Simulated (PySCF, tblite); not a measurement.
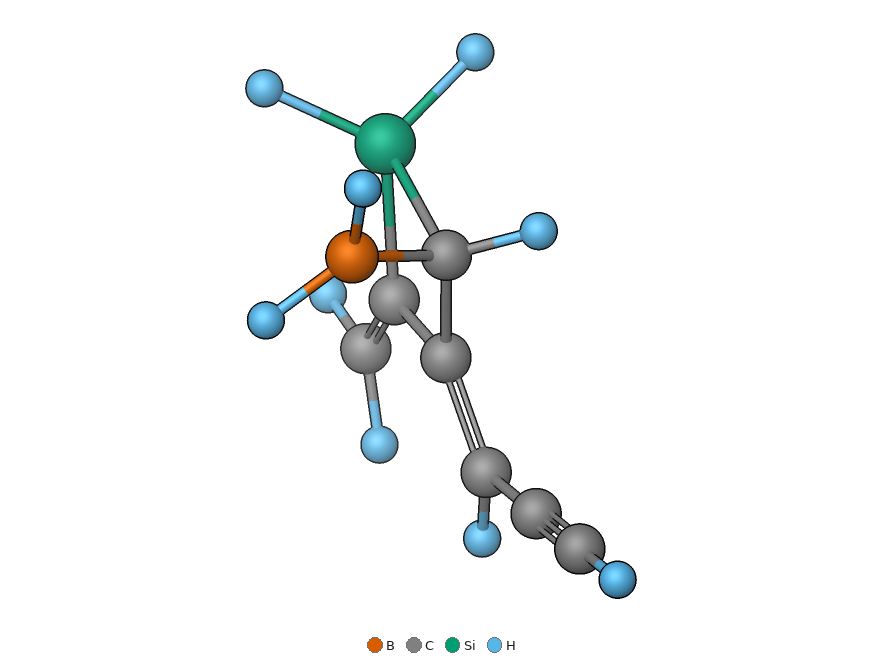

A ball-and-stick model of a molecule. Multiple sticks mark multiple bonds (one Kekulé form).

Computed geometry: GFN2-xTB optimisation. A GFN2-xTB frequency run at this geometry shows a minimum.

**Give the formula.**

C7H9BSi, 18 atoms: 7 carbon, 9 hydrogen, 1 boron and 1 silicon.

**Name some functional groups or characteristic bonds that it holds.**

Among them: alkene, alkyne, Si–H bond, B–H bond.

**How many bonds of each kind are drawn?**

6 C–C, 5 C–H, 2 C–Si, 2 B–H, 2 Si–H, 1 C–B.

More results for the same structure follow; atom numbers are the same in all pictures, views and colours differ.

## Shape

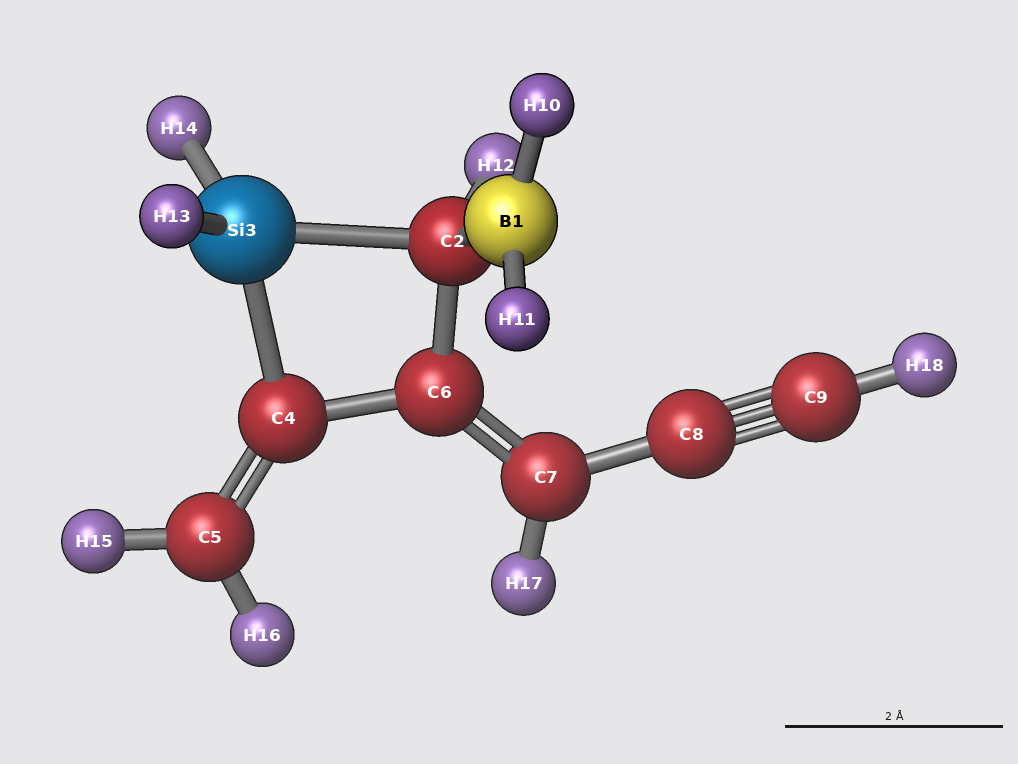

The atoms are numbered. A GFN2-xTB frequency run at this geometry shows a minimum.

Give these bond angles: B1–C2–H12, C2–B1–H10, C2–B1–H11, C2–Si3–H13, Si3–C2–C6, Si3–C4–C5, C4–Si3–H14, C4–C6–C7, C6–C2–H12, C6–C7–C8, C6–C7–H17, C8–C9–H18.

```tsv
angle	degrees
B1–C2–H12	114.0
C2–B1–H10	119.6
C2–B1–H11	120.6
C2–Si3–H13	119.4
Si3–C2–C6	89.4
Si3–C4–C5	137.4
C4–Si3–H14	117.0
C4–C6–C7	129.4
C6–C2–H12	112.3
C6–C7–C8	122.5
C6–C7–H17	121.1
C8–C9–H18	179.8
```

## Electronic properties

A GFN2-xTB frequency run at this geometry shows a minimum. Properties computed with PBE0/pcSseg-1, gas phase (PySCF 2.14.0).

**Give the HOMO energy (Kohn–Sham orbital) at this level.**

−6.43 eV.

**What is the LUMO energy (Kohn–Sham orbital)?**

−1.90 eV.

**What is the dipole moment?**

1.70 D.

## NMR shielding

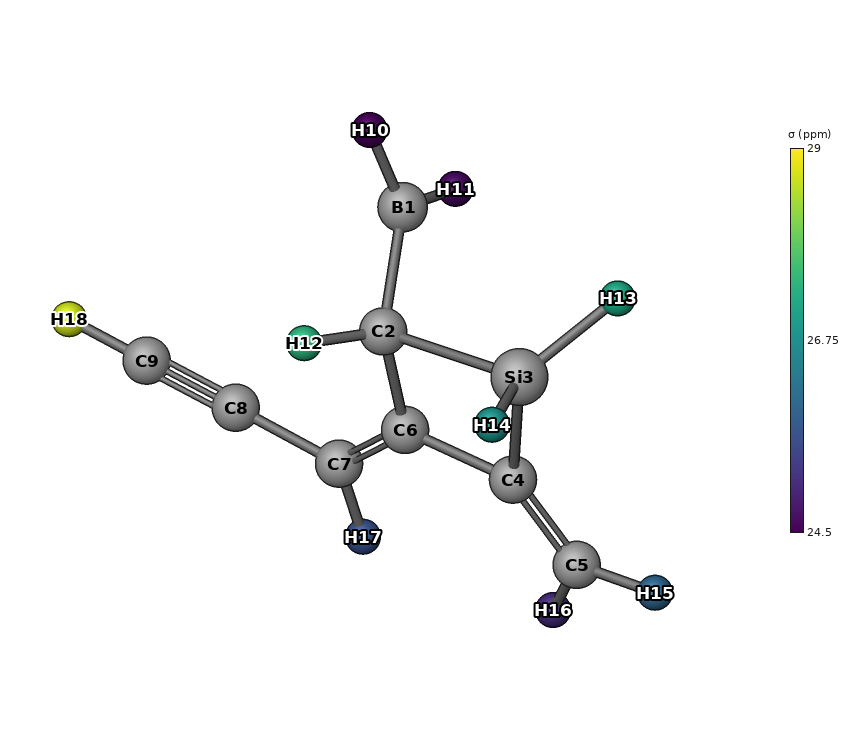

Atoms are coloured by their isotropic NMR shieldings (H only, the others grey). A GFN2-xTB frequency run at this geometry shows a minimum. Method: GIAO PBE0/pcSseg-1 NMR shielding, non-relativistic, gas phase (PySCF 2.14.0).

**Which H atom is the most shielded (lowest chemical shift)?**

H18 (28.66 ppm).

**Which H atom is the least shielded (highest chemical shift)?**

H10 (24.55 ppm).

**How wide is the range of H shifts?**

4.11 ppm.

List the isotropic NMR shieldings of the H atoms.

```tsv
atom	σ (ppm)
H10	24.55
H11	24.63
H12	27.41
H13	27.17
H14	26.83
H15	25.98
H16	25.09
H17	25.65
H18	28.66
```

## Ring current

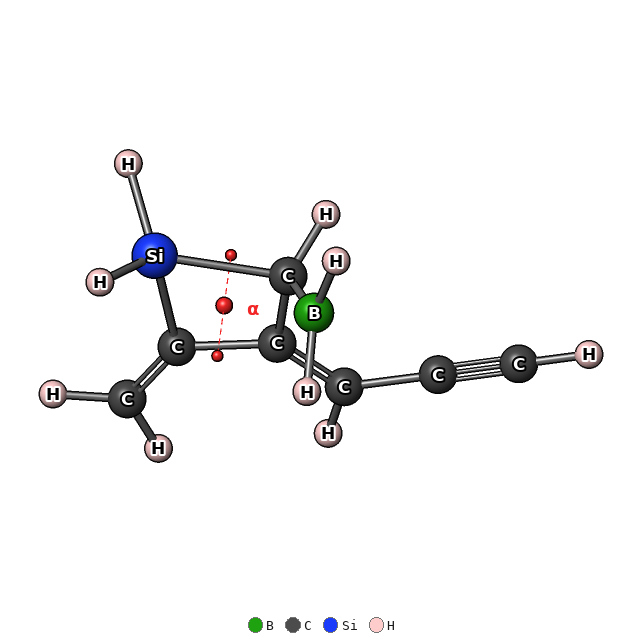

The small points mark where nucleus-independent chemical shifts (NICS) were computed: at the centre of each lettered ring and 1 Å above and below it. A GFN2-xTB frequency run at this geometry shows a minimum. Properties computed with GIAO PBE0/pcSseg-1 NMR shielding, non-relativistic, gas phase (PySCF 2.14.0).

Give NICS(0), NICS(1) and the out-of-plane component NICS(1)zz for each ring (means of the two sides).

```
ring  members  NICS(0)  NICS(1)  NICS(1)zz
   α     C3Si      3.6     −1.3        3.0
```

Values in ppm.

The geometry is semi-empirical. Around B, Si such bond lengths and angles can be off by a tenth of an ångström or more and by several degrees, and values that hang on the shape move with them.

Wall time with 18 atoms in the input: PBE0/pcSseg-1 NMR shielding in PySCF, 75 s, on one thread of Arm Neoverse N1. The hosts were shared with other jobs.
